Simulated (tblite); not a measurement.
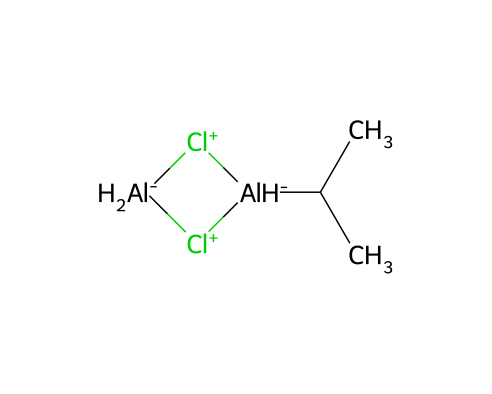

(Drawn from a calculation with tblite.)

Skeletal drawing of a molecule.

Write the SMILES.

Answer. C[CH](C)[AlH-]1[Cl+][AlH2-][Cl+]1

What is the molecular formula?

Answer. C3H10Al2Cl2.

An optimisation with GFN2-xTB gave a structure of which point group?

Answer. C1. Other conformers may differ.
